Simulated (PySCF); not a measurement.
Run report: C₂H₅F₂N, geometry relaxation

The run: geometry relaxation of C₂H₅F₂N, SMILES NCC(F)F. Method and program: PBE0/pcSseg-1 tight geometry optimisation and Hessian, gas phase (PySCF 2.14.0).

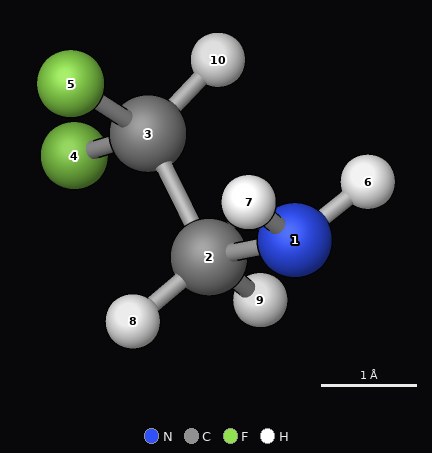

**Figure 1.** The input geometry (ball-and-stick view, seen at a tilt; atoms are numbered from 1 in the order of the input). Bond lengths as drawn: C–C 1.54 Å, C–F 1.35 to 1.36 Å, C–H 1.09 to 1.10 Å, C–N 1.44 Å and H–N 1.01 Å.

## The input
```
{"job": {"xc": "PBE0", "basis": "pcSseg-1", "grid": 2, "temperatures": [100, 700], "kind": "geom"}, "charge": 0, "multiplicity": 1}
N      1.478018     0.215294    -0.034441
C      0.281723    -0.460232     0.404128
C     -1.009217     0.065389    -0.239739
F     -2.080625    -0.659110     0.160341
F     -1.243919     1.345945     0.147790
H      1.606805     0.122285    -1.035973
H      1.434762     1.203125     0.191078
H      0.191123    -0.344075     1.487397
H      0.361908    -1.525156     0.171200
H     -0.985047     0.055152    -1.341894
```

The first line tells a small driver script what to run in PySCF; the rest is the geometry in Å.

Launched with:
```bash
OMP_NUM_THREADS=1 python <driver script> task.json out
```

## What the program printed
```
step   0  E = -9068.9975516 eV  max force = 0.43470
step   1  E = -9069.0049113 eV  max force = 0.52696
step   2  E = -9069.0089528 eV  max force = 0.30276
step   3  E = -9069.0160410 eV  max force = 0.16628
step   4  E = -9069.0195753 eV  max force = 0.04925
step   5  E = -9069.0198535 eV  max force = 0.02292
step   6  E = -9069.0198877 eV  max force = 0.00374
step   7  E = -9069.0198898 eV  max force = 0.00085
step   8  E = -9069.0198898 eV  max force = 0.00085
step   9  E = -9069.0198901 eV  max force = 0.00013
harmonic wavenumbers (cm-1): 123.8 238.1 326.8 433.7 493.5 574.2 820.8 876.3 1021.9 1125.8 1150.5 1159.8 1215.5 1332.2 1379.4 1401.3 1436.6 1466.7 1658.2 3066.2 3079.2 3123.9 3517.8 3608.2
```

## Trajectory as extended XYZ (Å, eV, eV/Å), 10 frames, from step=0 to step=9
```
10
Properties=species:S:1:pos:R:3:forces:R:3 step=0 energy=-9068.99755
N     1.4780    0.2153   -0.0344    0.0284  -0.0748   0.0935
C     0.2817   -0.4602    0.4041   -0.4152   0.4085  -0.4347
C    -1.0092    0.0654   -0.2397    0.3409  -0.2017   0.0641
F    -2.0806   -0.6591    0.1603   -0.0839  -0.2533   0.0922
F    -1.2439    1.3459    0.1478    0.1735   0.2267   0.0480
H     1.6068    0.1223   -1.0360    0.0594   0.0672  -0.0748
H     1.4348    1.2031    0.1911    0.0063   0.0848  -0.0644
H     0.1911   -0.3441    1.4874   -0.1276  -0.1109   0.0982
H     0.3619   -1.5252    0.1712   -0.0444  -0.1218   0.0706
H    -0.9850    0.0552   -1.3419    0.0627  -0.0247   0.1074
10
Properties=species:S:1:pos:R:3:forces:R:3 step=1 energy=-9069.00491
N     1.4692    0.2517    0.0033   -0.0550  -0.0439  -0.0714
C     0.2736   -0.4791    0.3659    0.0785   0.0572   0.1999
C    -1.0027    0.0501   -0.2456   -0.2463   0.1549   0.0266
F    -2.0887   -0.5780    0.3084    0.4175   0.2985  -0.2426
F    -1.1061    1.3952    0.0336   -0.0952  -0.5270  -0.1060
H     1.6559    0.1932   -0.9966   -0.0283   0.0063   0.1113
H     1.3652    1.2385    0.2332   -0.0128  -0.1105  -0.0333
H     0.1426   -0.4467    1.4605    0.0238  -0.0027  -0.1799
H     0.3823   -1.5370    0.0912   -0.0067   0.0722   0.0152
H    -1.0558   -0.0693   -1.3440   -0.0755   0.0950   0.2803
10
Properties=species:S:1:pos:R:3:forces:R:3 step=2 energy=-9069.00895
N     1.4794    0.2268   -0.0212   -0.0222   0.2427  -0.1440
C     0.2660   -0.4445    0.3825    0.2682  -0.3028   0.2543
C    -1.0012    0.0680   -0.2327   -0.0850   0.0243  -0.0660
F    -2.0497   -0.6919    0.1766   -0.1015   0.0558   0.0448
F    -1.2205    1.3478    0.1815   -0.0731   0.0654   0.0260
H     1.6800    0.0825   -1.0113   -0.0686  -0.0011   0.1750
H     1.3918    1.2346    0.1191    0.0371  -0.1973   0.0115
H     0.1405   -0.3658    1.4728    0.0425   0.0406  -0.0716
H     0.3447   -1.5197    0.1688    0.0127   0.0966  -0.0598
H    -0.9956    0.0807   -1.3262   -0.0101  -0.0243  -0.1702
10
Properties=species:S:1:pos:R:3:forces:R:3 step=3 energy=-9069.01604
N     1.4767    0.2258   -0.0255    0.0114  -0.1320   0.1099
C     0.2751   -0.4562    0.3893   -0.1101   0.0841  -0.1448
C    -1.0036    0.0610   -0.2398    0.1242  -0.0497   0.0316
F    -2.0674   -0.6556    0.1991   -0.0940  -0.1099   0.0598
F    -1.2094    1.3547    0.1295    0.0447   0.1324   0.0274
H     1.6275    0.1357   -1.0228    0.0486  -0.0080  -0.1426
H     1.4224    1.2143    0.1854   -0.0292   0.1663   0.0316
H     0.1595   -0.3696    1.4748   -0.0182  -0.0191   0.0639
H     0.3579   -1.5232    0.1569   -0.0014  -0.0466   0.0072
H    -1.0031    0.0317   -1.3370    0.0241  -0.0174  -0.0441
10
Properties=species:S:1:pos:R:3:forces:R:3 step=4 energy=-9069.01958
N     1.4749    0.2344   -0.0149    0.0036  -0.0119   0.0060
C     0.2743   -0.4617    0.3818   -0.0398   0.0493  -0.0242
C    -1.0028    0.0598   -0.2397    0.0291  -0.0251  -0.0014
F    -2.0708   -0.6374    0.2276   -0.0136  -0.0255   0.0157
F    -1.1831    1.3649    0.1120    0.0185   0.0321   0.0052
H     1.6505    0.1376   -1.0108    0.0058   0.0080  -0.0069
H     1.3937    1.2274    0.1840   -0.0012   0.0091  -0.0034
H     0.1533   -0.3926    1.4700   -0.0108  -0.0138   0.0056
H     0.3638   -1.5260    0.1371    0.0021  -0.0185   0.0011
H    -1.0182    0.0122   -1.3372    0.0063  -0.0035   0.0024
10
Properties=species:S:1:pos:R:3:forces:R:3 step=5 energy=-9069.01985
N     1.4742    0.2375   -0.0110   -0.0047   0.0012   0.0000
C     0.2733   -0.4630    0.3782    0.0202  -0.0192   0.0122
C    -1.0023    0.0582   -0.2406   -0.0189   0.0133   0.0028
F    -2.0709   -0.6286    0.2437    0.0154   0.0181  -0.0106
F    -1.1693    1.3699    0.0987   -0.0070  -0.0229  -0.0072
H     1.6543    0.1459   -1.0069   -0.0015  -0.0014   0.0039
H     1.3879    1.2301    0.1897   -0.0013  -0.0034   0.0011
H     0.1480   -0.4036    1.4671    0.0047   0.0029  -0.0106
H     0.3664   -1.5268    0.1284   -0.0014   0.0095   0.0008
H    -1.0261   -0.0011   -1.3374   -0.0055   0.0017   0.0075
10
Properties=species:S:1:pos:R:3:forces:R:3 step=6 energy=-9069.01989
N     1.4743    0.2372   -0.0112   -0.0004   0.0018  -0.0016
C     0.2737   -0.4631    0.3786    0.0006   0.0010   0.0010
C    -1.0024    0.0586   -0.2405   -0.0027  -0.0001  -0.0010
F    -2.0709   -0.6289    0.2419    0.0033   0.0030  -0.0011
F    -1.1711    1.3692    0.0999    0.0001  -0.0037  -0.0013
H     1.6545    0.1448   -1.0070   -0.0010   0.0009   0.0032
H     1.3879    1.2298    0.1891    0.0005  -0.0036  -0.0007
H     0.1492   -0.4025    1.4672    0.0001  -0.0006  -0.0014
H     0.3662   -1.5267    0.1291    0.0004   0.0006  -0.0002
H    -1.0257    0.0003   -1.3373   -0.0008   0.0006   0.0031
10
Properties=species:S:1:pos:R:3:forces:R:3 step=7 energy=-9069.01989
N     1.4743    0.2372   -0.0111    0.0001   0.0000  -0.0004
C     0.2737   -0.4632    0.3785    0.0002   0.0001   0.0003
C    -1.0025    0.0585   -0.2406   -0.0008   0.0001  -0.0001
F    -2.0709   -0.6284    0.2425    0.0008   0.0007  -0.0003
F    -1.1708    1.3693    0.0990    0.0002  -0.0008  -0.0003
H     1.6542    0.1455   -1.0070   -0.0001   0.0002   0.0004
H     1.3881    1.2296    0.1899   -0.0001  -0.0002   0.0001
H     0.1491   -0.4028    1.4671    0.0000  -0.0002  -0.0004
H     0.3663   -1.5267    0.1288    0.0001   0.0000  -0.0002
H    -1.0261   -0.0004   -1.3373   -0.0003   0.0001   0.0008
10
Properties=species:S:1:pos:R:3:forces:R:3 step=8 energy=-9069.01989
N     1.4743    0.2372   -0.0111    0.0001   0.0000  -0.0004
C     0.2737   -0.4632    0.3785    0.0002   0.0001   0.0003
C    -1.0025    0.0585   -0.2406   -0.0008   0.0001  -0.0001
F    -2.0709   -0.6284    0.2425    0.0008   0.0007  -0.0003
F    -1.1708    1.3693    0.0990    0.0002  -0.0008  -0.0003
H     1.6542    0.1455   -1.0070   -0.0001   0.0002   0.0004
H     1.3881    1.2296    0.1899   -0.0001  -0.0002   0.0001
H     0.1491   -0.4028    1.4671    0.0000  -0.0002  -0.0004
H     0.3663   -1.5267    0.1288    0.0001   0.0000  -0.0002
H    -1.0261   -0.0004   -1.3373   -0.0003   0.0001   0.0008
10
Properties=species:S:1:pos:R:3:forces:R:3 step=9 energy=-9069.01989
N     1.4743    0.2373   -0.0110    0.0000   0.0000  -0.0001
C     0.2738   -0.4633    0.3784    0.0000   0.0000   0.0000
C    -1.0025    0.0584   -0.2406    0.0000   0.0000   0.0000
F    -2.0709   -0.6279    0.2431    0.0000   0.0000   0.0000
F    -1.1704    1.3694    0.0984    0.0000   0.0000   0.0001
H     1.6542    0.1459   -1.0069    0.0000   0.0001  -0.0001
H     1.3880    1.2297    0.1903    0.0000   0.0000   0.0000
H     0.1490   -0.4031    1.4670    0.0001  -0.0001   0.0000
H     0.3665   -1.5268    0.1285    0.0000   0.0000  -0.0001
H    -1.0265   -0.0010   -1.3373   -0.0001   0.0001   0.0001
```

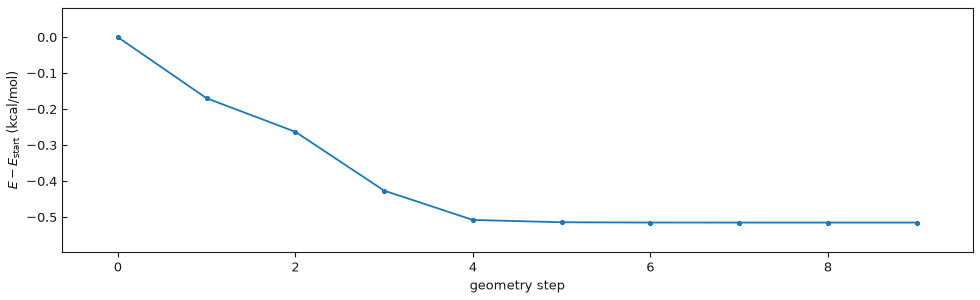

**Figure 2.** Progress of the relaxation, step by step (steps are counted from 0).

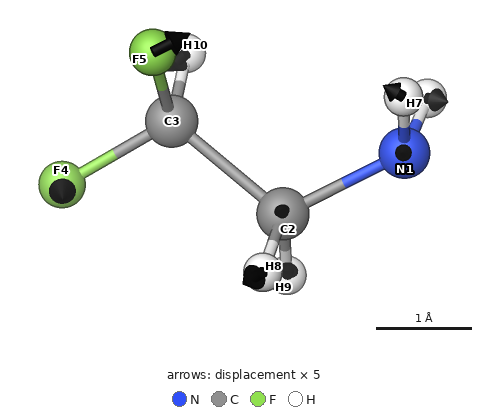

**Figure 3.** The starting structure with the displacements as black arrows, magnified 5 times (ball-and-stick view, seen at a tilt). The two geometries are laid on each other by the best rigid fit. The largest move after the best rigid fit is that of F5, 0.092 Å. Largest moves by element: F 0.092 Å, H 0.076 Å, N 0.032 Å, C 0.027 Å. Distances before and after: C2–C3 1.535 → 1.511 Å, C3–F5 1.358 → 1.365 Å, C3–F4 1.354 → 1.359 Å, C2–H8 1.093 → 1.097 Å. After 9 geometry steps the energy has fallen by 0.52 kcal/mol. Largest force component: 0.43 eV/Å at the start, 0.00013 eV/Å at the end. (Atoms are counted from 1 in the order of the input.)

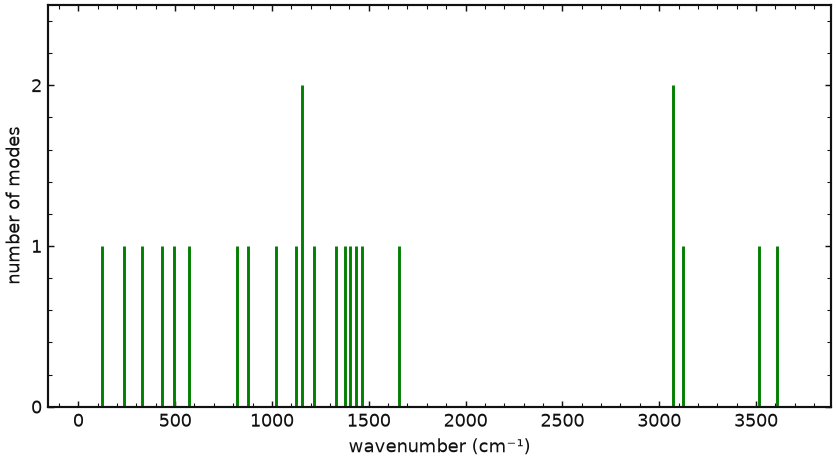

**Figure 4.** Harmonic vibrational wavenumbers from the force constants; neighbouring modes closer than 16 cm⁻¹ are counted in one stick. 24 modes from 124 to 3608 cm⁻¹, none imaginary.

## Summary

| quantity | value |
| --- | --- |
| outcome | converged |
| wavenumbers, lowest and highest | 124 and 3608 cm⁻¹ |
| hardware | 1 CPU thread, shared host |
| wall time | 5.6 min |
| peak memory | 0.64 GiB |

Hardware used: one thread of AMD EPYC 7B13. The machine was shared with other jobs.
